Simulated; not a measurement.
# W2C(OH)2 MXene monolayer in a perpendicular field

What dipole does a perpendicular field induce in the W2C(OH)2 MXene monolayer? A positive field points along +c.

Method: plane-wave DFT, PBE-D4, built-in PAW, in the first sound run; inputs show where later runs differ.

### Step 1. Set-up

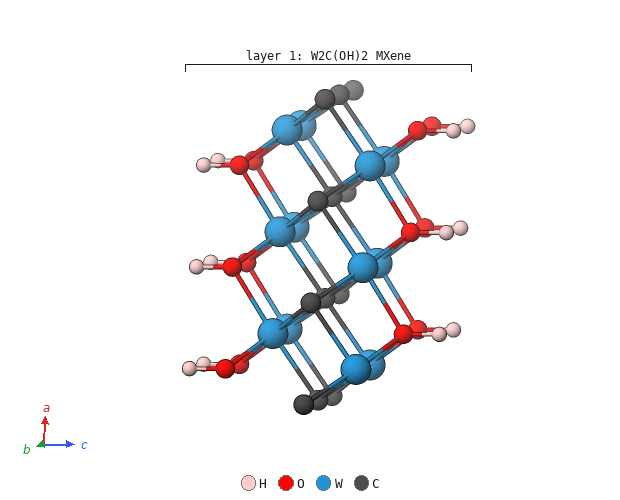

The starting structure, seen from the side, with the c axis across the page (hydrogen pink, oxygen red, tungsten blue, carbon dark grey). 3×2×1 cells are drawn. Some periodic images of atoms are drawn too.

The cell holds 7 atoms: 2 H, 2 O, 2 W and 1 C. Its edges and angles: a = 3.125 Å, b = 3.125 Å, c = 44.244 Å, α = 90.0°, β = 90.0°, γ = 120.0°. Vacuum lies along c.

### Step 2. Relaxation

The starting cell is a guess, so the in-plane lattice and the atoms are relaxed first, with the slab cut off from its images along the normal.

The input, input.yaml:

```yaml
crystal:
  lattice:
    - [3.125408, 0.0, 0.0]
    - [-1.562704, 2.7066827252, 0.0]
    - [0.0, 0.0, 44.2443915817]
  atoms:
    - { symbol: H, position: [0.3333333333, 0.6666666667, 0.4249126122] }
    - { symbol: O, position: [0.3333333333, 0.6666666667, 0.4470623121] }
    - { symbol: W, position: [0.6666666667, 0.3333333333, 0.4721274791] }
    - { symbol: C, position: [0.0, 0.0, 0.5] }
    - { symbol: W, position: [0.3333333333, 0.6666666667, 0.5278725209] }
    - { symbol: O, position: [0.6666666667, 0.3333333333, 0.5529376879] }
    - { symbol: H, position: [0.6666666667, 0.3333333333, 0.5750873878] }
  periodic: [true, true, false]
kpoints:
  mp_grid: { grid: [12, 12, 1] }
hamiltonian:
  xc: pbe
  dispersion: d4
scf:
  occupations: { method: fermi_dirac, width: 0.05 }
  convergence: { dr2_threshold: 1.0e-09 }
relax:
  f_tol: 0.004
  max_steps: 90
  cell: {}
output:
  write_potential: true
  write_density: true
  volumetric_format: npy
```

Started as:

```sh
$ dft run input.yaml --threads 4 --pin off --max-ram 6144MiB --backend cpu --events-out ev --progress --plain --runs-dir out
```

Numbers of over 12 decimals in the logs are rounded to 6 here.

The log of the run:

```text
Warning: relax.cell: scf.convergence.dr2_threshold = 1e-9 eV is looser than the 2.52674951516e-10 eV advised for a relaxation that steers and ends on the stress (1e-10 eV for each atom of the cell: 7, times the square of relax.cell.stress_2d_tol = 0.05 N/m over 16.6 Å (the atoms' height at the walk's start and 5 Å past either face), 3.004e-2 GPa, over a crystal's default 0.05). What an SCF threshold leaves in a stress goes as its square root, and in the free energy as the threshold itself, and one threshold admits the most on a small cell: [figures from the program's tests cut] Set scf.convergence.dr2_threshold to 2.52674951516e-10 eV or tighter. [rest of the remark cut]
Engine: dft, x86_64-unknown-linux-gnu
Pseudopotentials: kind: paw
Pseudopotential: H, paw, valence charge 1, recommended cutoff 420 eV (normal), H.paw
Pseudopotential: O, paw, valence charge 6, recommended cutoff 420 eV (normal), O.paw
Pseudopotential: W, paw, valence charge 14, recommended cutoff 420 eV (normal), W.paw
Pseudopotential: C, paw, valence charge 4, recommended cutoff 420 eV (normal), C.paw
Functional definition: PBE
  parameter kappa = 0.804
  parameter beta = 0.066725
  exchange = pbe_x(kappa = kappa, mu = beta*pi^2/3)
  correlation = pbe_c(beta = beta)
Crystal: 7 atoms, lattice volume = 374.285 Å³
Basis set: ecut = 420 eV, 7251 PW (Γ), exchange–correlation on 48×48×600 points (8 copies of the dense FFT grid, shifted against one another)
Bands: 30, of which v1, the nominal top of the filled ones, is band 23 counted from 1 (22 counted from 0)
Symmetry: 12 space group operations
Space group: P-3m1 (ITA 164), of the structure as read, at distance tolerance 7.2e-5 Å
k-points: 19 of 144
Non-local potential: H, projectors of the file, l = 0: 2, l = 1: 1
Non-local potential: O, projectors of the file, l = 0: 2, l = 1: 2, l = 2: 1
Non-local potential: W, projectors of the file, l = 0: 3, l = 1: 2, l = 2: 2, l = 3: 1
Non-local potential: C, projectors of the file, l = 0: 2, l = 1: 2, l = 2: 1
PAW form: soft (Blöchl's): semilocal exchange-correlation on the pseudo side does not see the compensation charge
PAW one-centre angular grid: H, 110 points (default); XC on 64 Gauss nodes
PAW one-centre angular grid: O, 110 points (default); XC on 64 Gauss nodes
PAW one-centre angular grid: W, 590 points (default); XC on 64 Gauss nodes
PAW one-centre angular grid: C, 110 points (default); XC on 64 Gauss nodes
Initial density: superposition of atomic densities (neutral atoms: chi_scale 0, normalization atom), corrected by the library's trained network
Initial wavefunctions: pseudopotential atomic-orbital guess
Functional: x = pbe(κ = 0.804, μ = 0.219515), c = pbe(β = 0.066725)
SCF iter   1: F=—  HF=-22185.028292 eV  |F-HF|=—  |Δ(HF+E_count)|=         —  Δρ=5.71e-3  dr2=3.18e-1  ethr=1.77e-3  ⟨swp⟩=14.3  Hψ=4295  notcnv=0
preconditioner: auto → LDOS  [metal: Δε(μ)=0.018 eV  Ē_g=8.754 eV  σ=0.050 eV  W_gap=0.09  n_scr=26 (ndim 8)  ℏωp=9.8 eV  f_vac=0.787  D(μ)=4.82/eV (n_scr^D=20)  β→1.0]
SCF iter   2: F=—  HF=-22184.983057 eV  |F-HF|=—  |Δ(HF+E_count)|=   4.52e-2  Δρ=1.94e-3  dr2=2.27e-2  ethr=6.92e-4  ⟨swp⟩=3.7  Hψ=1294  notcnv=0  defer=5
SCF iter   3: F=—  HF=-22184.984411 eV  |F-HF|=—  |Δ(HF+E_count)|=   1.35e-3  Δρ=3.64e-4  dr2=2.16e-3  ethr=4.93e-5  ⟨swp⟩=3.5  Hψ=1364  notcnv=0  defer=5
SCF iter   4: F=—  HF=-22184.984668 eV  |F-HF|=—  |Δ(HF+E_count)|=   2.57e-4  Δρ=2.07e-4  dr2=5.09e-4  ethr=4.70e-6  ⟨swp⟩=3.4  Hψ=1220  notcnv=0  defer=5
SCF iter   5: F=—  HF=-22184.984670 eV  |F-HF|=—  |Δ(HF+E_count)|=   2.29e-6  Δρ=7.82e-5  dr2=3.69e-5  ethr=1.11e-6  ⟨swp⟩=3.6  Hψ=1241  notcnv=0  defer=5
SCF iter   6: F=—  HF=-22184.984653 eV  |F-HF|=—  |Δ(HF+E_count)|=   1.74e-5  Δρ=2.06e-5  dr2=1.79e-6  ethr=8.01e-8  ⟨swp⟩=4.1  Hψ=1339  notcnv=0  defer=5
SCF iter   7: F=—  HF=-22184.984445 eV  |F-HF|=—  |Δ(HF+E_count)|=   2.08e-4  Δρ=9.35e-6  dr2=9.18e-7  ethr=3.88e-9  ⟨swp⟩=3.4  Hψ=1237  notcnv=0  defer=5
SCF iter   8: F=—  HF=-22184.984445 eV  |F-HF|=—  |Δ(HF+E_count)|=   1.22e-7  Δρ=2.18e-6  dr2=2.80e-8  ethr=2.00e-9  ⟨swp⟩=2.8  Hψ=951  notcnv=0  defer=5
SCF iter   9: F=—  HF=-22184.984445 eV  |F-HF|=—  |Δ(HF+E_count)|=   7.79e-8  Δρ=7.12e-7  dr2=3.87e-9  ethr=6.09e-11  ⟨swp⟩=4.1  Hψ=1372  notcnv=0  defer=5
SCF iter  10: F=-22184.984445 eV  HF=-22184.984445 eV  |F-HF|=3.16e-9  |Δ(HF+E_count)|=   2.20e-9  Δρ=1.87e-7  dr2=1.79e-10  ethr=2.17e-12  ⟨swp⟩=14.2  Hψ=4968  notcnv=0
SCF 1 converged in 10 iterations: F = -22184.984445 eV  dr2 = 1.79e-10
  greatest PAW one-centre occupation: 0.999 electrons in one spin orbital (limit 2), on the W atom at site 4 (counted from 0), in its partial waves of l = 0
relax step   1: F+E_penalty+E_count = -22184.98444473 eV  Δ(F+E_penalty+E_count) = +0.000e0 eV  max|allowed force component| = 3.976e0 eV/Å  Δτ_max = 0.0000 Å  P = +0.168 N/m  Ω = 374.285 Å³  fix = [c, alpha, beta]  reactions: c +0.000 N/m  (10 SCF iters, accepted)
Crystal: 7 atoms, lattice volume = 357.348 Å³
Basis set: ecut = 420 eV, 6951 PW (Γ), exchange–correlation on 48×48×600 points (8 copies of the dense FFT grid, shifted against one another)
Initial density: handed on by an earlier stage of this run
Initial wavefunctions: those handed on with the density
iter 1 solved again at ethr=2.26e-3 eV; its pass at ethr=3.10e-3 eV (dr2=1.04e0 eV) is discarded
SCF iter   1: F=—  HF=-22186.143228 eV  |F-HF|=—  |Δ(HF+E_count)|=         —  Δρ=2.03e-2  dr2=1.06e0  ethr=2.26e-3  ⟨swp⟩=1.7  Hψ=4828  notcnv=0
preconditioner: auto → LDOS  [metal: Δε(μ)=0.017 eV  Ē_g=8.813 eV  σ=0.050 eV  W_gap=0.08  n_scr=26 (ndim 8)  ℏωp=10.0 eV  f_vac=0.773  D(μ)=5.69/eV (n_scr^D=22)  β→1.0]
SCF iter   2: F=—  HF=-22185.969674 eV  |F-HF|=—  |Δ(HF+E_count)|=   1.74e-1  Δρ=4.59e-3  dr2=7.19e-2  ethr=2.26e-3  ⟨swp⟩=3.3  Hψ=1217  notcnv=0
SCF iter   3: F=—  HF=-22185.958476 eV  |F-HF|=—  |Δ(HF+E_count)|=   1.12e-2  Δρ=1.45e-3  dr2=7.25e-3  ethr=1.56e-4  ⟨swp⟩=3.6  Hψ=1419  notcnv=0  defer=5
SCF iter   4: F=—  HF=-22185.958243 eV  |F-HF|=—  |Δ(HF+E_count)|=   2.33e-4  Δρ=4.84e-4  dr2=1.48e-3  ethr=1.58e-5  ⟨swp⟩=3.2  Hψ=1399  notcnv=0  defer=7
SCF iter   5: F=—  HF=-22185.958088 eV  |F-HF|=—  |Δ(HF+E_count)|=   1.55e-4  Δρ=1.63e-4  dr2=2.93e-4  ethr=3.21e-6  ⟨swp⟩=4.0  Hψ=1382  notcnv=0  defer=7
SCF iter   6: F=—  HF=-22185.958063 eV  |F-HF|=—  |Δ(HF+E_count)|=   2.52e-5  Δρ=5.10e-5  dr2=3.28e-5  ethr=6.37e-7  ⟨swp⟩=3.7  Hψ=1244  notcnv=0  defer=7
SCF iter   7: F=—  HF=-22185.958099 eV  |F-HF|=—  |Δ(HF+E_count)|=   3.67e-5  Δρ=2.46e-5  dr2=4.43e-6  ethr=7.13e-8  ⟨swp⟩=3.6  Hψ=1259  notcnv=0  defer=7
[...]
relax step   4: F+E_penalty+E_count = -22186.24321181 eV  Δ(F+E_penalty+E_count) = -6.112e-2 eV  max|allowed force component| = 1.009e0 eV/Å  Δτ_max = 0.1483 Å  P = -0.783 N/m  Ω = 324.920 Å³  energy of the carried Pulay correction = +3.630e-2 eV  fix = [c, alpha, beta]  reactions: c -0.000 N/m  (10 SCF iters, accepted)
relax step   5: F+E_penalty+E_count = -22186.31015577 eV  Δ(F+E_penalty+E_count) = -6.694e-2 eV  max|allowed force component| = 3.409e-1 eV/Å  Δτ_max = 0.0316 Å  P = -2.158 N/m  Ω = 324.981 Å³  energy of the carried Pulay correction = +3.625e-2 eV  fix = [c, alpha, beta]  reactions: c -0.000 N/m  (11 SCF iters, accepted)
relax step   6: F+E_penalty+E_count = -22186.31772195 eV  Δ(F+E_penalty+E_count) = -7.566e-3 eV  max|allowed force component| = 7.439e-1 eV/Å  Δτ_max = 0.0251 Å  P = +2.137 N/m  Ω = 317.505 Å³  energy of the carried Pulay correction = +4.220e-2 eV  fix = [c, alpha, beta]  reactions: c +0.000 N/m  (11 SCF iters, accepted)
relax step   7: F+E_penalty+E_count = -22186.33160370 eV  Δ(F+E_penalty+E_count) = -1.388e-2 eV  max|allowed force component| = 4.590e-2 eV/Å  Δτ_max = 0.0167 Å  P = -0.098 N/m  Ω = 320.129 Å³  energy of the carried Pulay correction = +4.010e-2 eV  fix = [c, alpha, beta]  reactions: c -0.000 N/m  (10 SCF iters, accepted)
relax step   8: F+E_penalty+E_count = -22186.33170102 eV  Δ(F+E_penalty+E_count) = -9.732e-5 eV  max|allowed force component| = 1.027e-2 eV/Å  Δτ_max = 0.0040 Å  P = +0.116 N/m  Ω = 320.125 Å³  energy of the carried Pulay correction = +4.010e-2 eV  fix = [c, alpha, beta]  reactions: c +0.000 N/m  (7 SCF iters, accepted)
relax step   9: F+E_penalty+E_count = -22186.33158419 eV  Δ(F+E_penalty+E_count) = +1.168e-4 eV  max|allowed force component| = 5.230e-4 eV/Å  Δτ_max = 0.0004 Å  P = +0.003 N/m  Ω = 320.292 Å³  energy of the carried Pulay correction = +3.997e-2 eV  fix = [c, alpha, beta]  reactions: c +0.000 N/m  (6 SCF iters, accepted)
relax step  10: F+E_penalty+E_count = -22186.31340678 eV  Δ(F+E_penalty+E_count) = +1.818e-2 eV  max|allowed force component| = 5.914e-3 eV/Å  Δτ_max = 0.0000 Å  P = -0.471 N/m  Ω = 320.292 Å³  fix = [c, alpha, beta]  reactions: c -0.000 N/m  stress off target by 4.71e-1 N/m on what of the cell is left free  SCF on the basis re-selected at this cell (its energy is not comparable with the rows above)  (6 SCF iters)
relax step  11: F+E_penalty+E_count = -22186.31466534 eV  Δ(F+E_penalty+E_count) = -1.259e-3 eV  max|allowed force component| = 8.247e-4 eV/Å  Δτ_max = 0.0050 Å  P = +0.002 N/m  Ω = 319.185 Å³  energy of the carried Pulay correction = +8.754e-4 eV  fix = [c, alpha, beta]  reactions: c +0.000 N/m  (7 SCF iters, accepted)
iter 1 solved again at ethr=9.51e-8 eV; its pass at ethr=3.10e-3 eV (dr2=4.37e-5 eV) is discarded
SCF iter   1: F=—  HF=-22186.313813 eV  |F-HF|=—  |Δ(HF+E_count)|=         —  Δρ=1.26e-5  dr2=7.90e-8  ethr=9.51e-8  ⟨swp⟩=7.7  Hψ=7479  notcnv=0
preconditioner: auto → LDOS  [metal: Δε(μ)=0.042 eV  Ē_g=10.698 eV  σ=0.050 eV  W_gap=0.20  n_scr=26 (ndim 8)  ℏωp=11.4 eV  f_vac=0.772  D(μ)=4.05/eV (n_scr^D=20)  β→1.0]
SCF iter   2: F=—  HF=-22186.313843 eV  |F-HF|=—  |Δ(HF+E_count)|=   2.91e-5  Δρ=3.67e-6  dr2=2.62e-8  ethr=1.72e-10  ⟨swp⟩=5.5  Hψ=1958  notcnv=0
SCF iter   3: F=—  HF=-22186.313843 eV  |F-HF|=—  |Δ(HF+E_count)|=   1.42e-8  Δρ=5.32e-7  dr2=2.58e-9  ethr=5.69e-11  ⟨swp⟩=3.1  Hψ=1104  notcnv=0
SCF iter   4: F=-22186.313843 eV  HF=-22186.313843 eV  |F-HF|=7.68e-10  |Δ(HF+E_count)|=   6.78e-9  Δρ=2.43e-7  dr2=2.81e-10  ethr=2.17e-12  ⟨swp⟩=21.3  Hψ=5854  notcnv=0
SCF 12 converged in 4 iterations: F = -22186.313843 eV  dr2 = 2.81e-10
relax step  12: F+E_penalty+E_count = -22186.31384261 eV  Δ(F+E_penalty+E_count) = +8.227e-4 eV  max|allowed force component| = 1.029e-3 eV/Å  Δτ_max = 0.0000 Å  P = -0.013 N/m  Ω = 319.185 Å³  fix = [c, alpha, beta]  reactions: c -0.000 N/m  stress off target by 1.25e-2 N/m on what of the cell is left free  SCF on the basis re-selected at this cell (its energy is not comparable with the rows above)  (4 SCF iters)
basis re-selected at this cell: Δ(F+E_penalty+E_count) = +8.227e-4 eV, ΔP = -0.015 N/m vs the last step (what re-selecting the basis moved, of the pressure what is left beyond the Pulay correction that the steps carried, after the strain that the cell walked since its last selection, with what the two solves' SCF thresholds leave and, on support functions, any second-order correction that the steps lacked; it is no m [...]
WARN: The output density's exchange-correlation potential varies sharply where the density is thin. Do not read a vacuum level from v_tot or v_xc, or from such a field of the output density. On a cell that repeats whose density bears no net charge and no dipole along the vacuum's axis use v_es (v_loc + v_h of the components); under efield.dipole_correction with no amplitude use v_es + v_field, which holds any externa [...]
SCF converged after 4 iterations
Free energy (F): -22186.313843 eV
Harris-Foulkes:  -22186.313843 eV  (|F-HF|=7.68e-10)
Internal energy: -22186.280913 eV  (E = F + TS)
E sigma→0 (E₀):  -22186.297378 eV
Entropy (-TS):   -0.032929 eV (-4.704 meV/atom)
Fermi energy:    -2.486888 eV
--- Per-component energies (eV) ---
  E_band       = -1143.202982
  E_kinetic    = 1374.584435
  E_local      = -234234.179836  (includes V_loc(G=0)·N_el)
  E_nonlocal   = 128.559996
  E_hartree    = 116333.489572
  E_xc         = -747.095004
  E_vxc        = -748.325441  (∫ρ·V_xc dr)
  E_paw        = -17542.507014  (= ΣΔE_a)
  E_vpaw       = -330.824604  (= ΣTr[D̂ρ^β])
  E_aug_tail   = 0.002509  (compensation charges beyond the density's cutoff)
  E_ewald      = 112502.449038
  E_disp       = -1.584608  (pairwise vdW)
  E_smearing   = -0.032929  (= −TS)
  E_closure    = -0.000000  (closes the sum)
  Σ components = -22186.313843   (vs F -22186.313843, Δ=0.00e0)
--- Forces (eV/Å), atoms counted from 1 ---
  atom   1  H      0.00000000     0.00000000    -0.00102877
  atom   2  O      0.00000000     0.00000000    -0.00063698
  atom   3  W     -0.00000000     0.00000000    -0.00036060
  atom   4  C      0.00000000     0.00000000     0.00000000
  atom   5  W      0.00000000    -0.00000000     0.00036060
  atom   6  O     -0.00000000    -0.00000000     0.00063698
  atom   7  H      0.00000000    -0.00000000     0.00102877
  max |Σ_I F_I| component: 3.70e-17 eV/Å
--- 2D stress c σ (N/m, compression-positive) ---
       -0.012525       0.000000       0.000000
        0.000000      -0.012525      -0.000000
        0.000000      -0.000000      -0.000000
  P = ½ c Tr σ = -0.0125 N/m
--- Band table (eV; the first three rows and the last of 19) ---
  k-point 0: bands = [... 19 lower, -5.7343, -5.7343, -3.9620, -3.9620, -2.5265, -2.5240, -2.1442, -2.1061, ... 3 higher]
  k-point 1: bands = [... 19 lower, -6.0625, -5.8725, -4.2368, -3.7680, -2.6577, -2.4178, -2.1607, -2.0732, ... 3 higher]
  k-point 2: bands = [... 19 lower, -6.1194, -6.0170, -4.6428, -3.2081, -2.9474, -2.5625, -1.8545, -1.7344, ... 3 higher]
  k-point 18: bands = [... 19 lower, -8.4421, -3.5550, -2.7261, -2.7261, -2.3033, -1.0944, -1.0944, 0.7317, ... 3 higher]
  the weakly bound empty levels are not read free of the cell's end (no_gap_told)
--- Relaxed structure (10 steps of the walk, 10 accepted, 2 SCFs on fresh bases) ---
  F+E_penalty+E_count = -22186.31384261 eV   max|allowed force component| = 1.029e-3 eV/Å   (the final SCF, on the basis selected at the relaxed cell)
  cell:  # Å, volume = 319.1849 Å³
    - [2.886202, 0.0, 0]
    - [-1.443101, 2.499525, 0]
    - [0, 0, 44.2443915817]
  atoms:
    - { symbol: H, position: [0.333333, 0.666667, 0.413544] }
    - { symbol: O, position: [0.333333, 0.666667, 0.435822] }
    - { symbol: W, position: [0.666667, 0.333333, 0.469372] }
    - { symbol: C, position: [0, 0, 0.5] }
    - { symbol: W, position: [0.333333, 0.666667, 0.530628] }
    - { symbol: O, position: [0.666667, 0.333333, 0.564178] }
    - { symbol: H, position: [0.666667, 0.333333, 0.586456] }
```

The job ended after 37 s (4 threads of Intel Xeon Platinum 8488C (Sapphire Rapids), shared host; peak memory 0.86 GiB).

Relaxation path:

| step | energy less that of the first step (eV) | largest force component (eV/Å) | volume (Å³) |
| --- | --- | --- | --- |
| 1 | 0.0000 | 3.9763 | 374.28 |
| 2 | -0.9734 | 0.9265 | 357.35 |
| 3 | -1.1976 | 0.8960 | 340.18 |
| 4 | -1.2588 | 1.0089 | 324.92 |
| 5 | -1.3257 | 0.3409 | 324.98 |
| 6 | -1.3333 | 0.7439 | 317.51 |
| 7 | -1.3472 | 0.0459 | 320.13 |
| 8 | -1.3473 | 0.0103 | 320.13 |
| 9 | -1.3471 | 0.0005 | 320.29 |
| 10* | -1.3290 | 0.0059 | 320.29 |
| 11 | -1.3302 | 0.0008 | 319.18 |
| 12* | -1.3294 | 0.0010 | 319.18 |

Relaxation steps marked * repeat the geometry before them on a plane-wave basis chosen anew for their cell, so energy and pressure can jump there.

The run keeps the 12 symmetry operations that it works with, so distortions that break them were not tested.

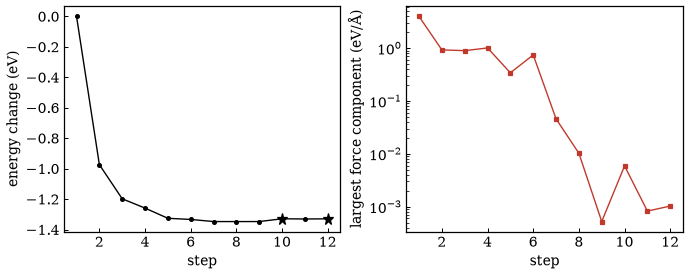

Energy and largest force along the relaxation. Stars mark steps on a basis chosen anew.

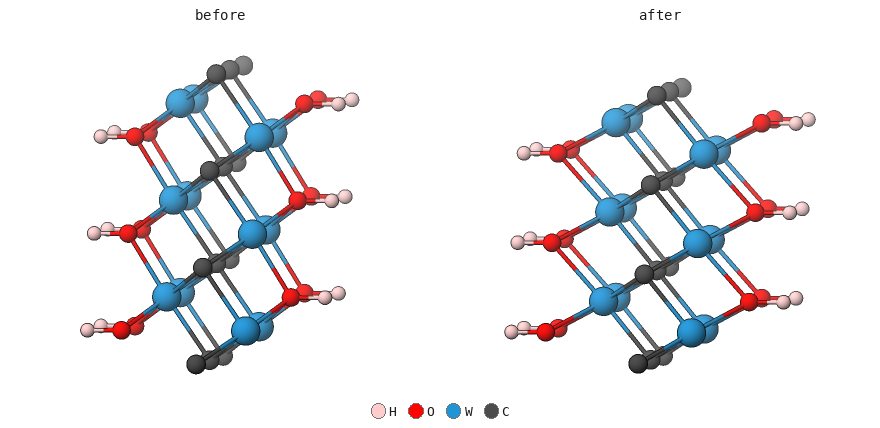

The structure before and after the relaxation, drawn at the same scale.

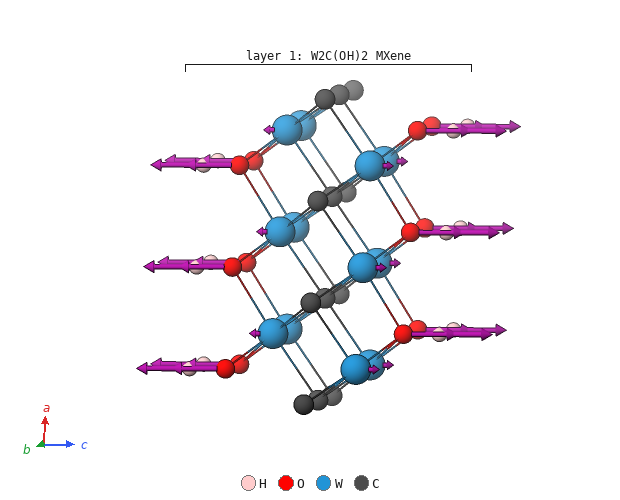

Displacements in the relaxation, exaggerated, measured against the changing cell; the longest in the cell stands for 0.50 Å. 3×2×1 cells are drawn. Some periodic images of atoms are drawn too.

| cell as run | before | after | change |
| --- | --- | --- | --- |
| a (Å) | 3.125 | 2.886 | -7.7 % |
| b (Å) | 3.125 | 2.886 | -7.7 % |

The atoms that moved most (Å, along periodic axes as changes of fractional coordinates times the final cell, across vacuum about the mean position):

| atom | dx | dy | dz | length |
| --- | --- | --- | --- | --- |
| H7 | 0.000 | 0.000 | 0.503 | 0.503 |
| H1 | 0.000 | 0.000 | -0.503 | 0.503 |
| O6 | 0.000 | 0.000 | 0.497 | 0.497 |
| O2 | 0.000 | 0.000 | -0.497 | 0.497 |
| W5 | 0.000 | 0.000 | 0.122 | 0.122 |
| W3 | 0.000 | 0.000 | -0.122 | 0.122 |

Final coordinates:

```cif
data_structure
_symmetry_space_group_name_H-M 'P 1'
_symmetry_Int_Tables_number 1
_cell_length_a 2.8862
_cell_length_b 2.8862
_cell_length_c 44.2444
_cell_angle_alpha 90.000
_cell_angle_beta 90.000
_cell_angle_gamma 120.000
_cell_volume 319.18
loop_
_atom_site_label
_atom_site_type_symbol
_atom_site_fract_x
_atom_site_fract_y
_atom_site_fract_z
_atom_site_occupancy
H1 H 0.33333 0.66667 0.41354 1
O2 O 0.33333 0.66667 0.43582 1
W3 W 0.66667 0.33333 0.46937 1
C4 C 0.00000 0.00000 0.50000 1
W5 W 0.33333 0.66667 0.53063 1
O6 O 0.66667 0.33333 0.56418 1
H7 H 0.66667 0.33333 0.58646 1
```

This step gave:

- energy at zero smearing: -22186.2974 eV

The lattice constant a goes from 3.125 to 2.886 Å.

[end of part 1 of 3]

[Logs are printed without paths, hosts, clocks, repeated set-up lines and the standing remarks that a program may print on its own settings, such as how far it seeks lower states.]

[Hosts, paths, dates, database ids (printed as entryN), source tags and the programs' standing remarks are cut or masked in the printed files.]

[Maps of the electrostatic potential energy from the program leave out the sawtooth potential of an applied field or a dipole correction, so their vacuum need not be flat; planar profiles and work functions include it.]
